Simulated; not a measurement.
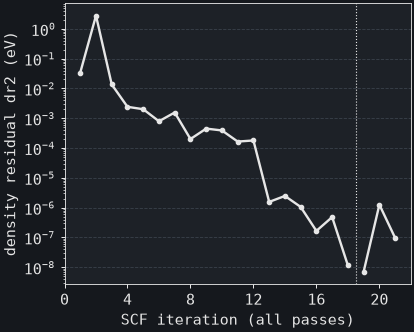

The plot shows the SCF iterations of a calculation: density residual dr2. The dotted line parts a first SCF on fewer bands from the closing SCF on all bands, which starts from the first one's density. The run starts from the density of an earlier run.

The run: NdRu2 (Immm, 3 atoms in the cell), by DFT, PAW plane waves, r2SCAN; cutoff 500 eV, 6×6×6 k-mesh, Fermi–Dirac smearing of 0.1 eV, no spin polarisation.

Was self-consistency reached?

Answer. It converged, after 21 iterations in all. There are 2 passes, of 18 and 3 iterations. In pass 1 (steps counted along the axis), the residual falls unevenly and jumps up by a factor of two or more 3 times on the way down, most sharply at step 2 (by a factor of about 80).

Run time: the run behind this (3 atoms in its input) took 57 s (wall time) on one thread (processor not recorded). The program was a development build.
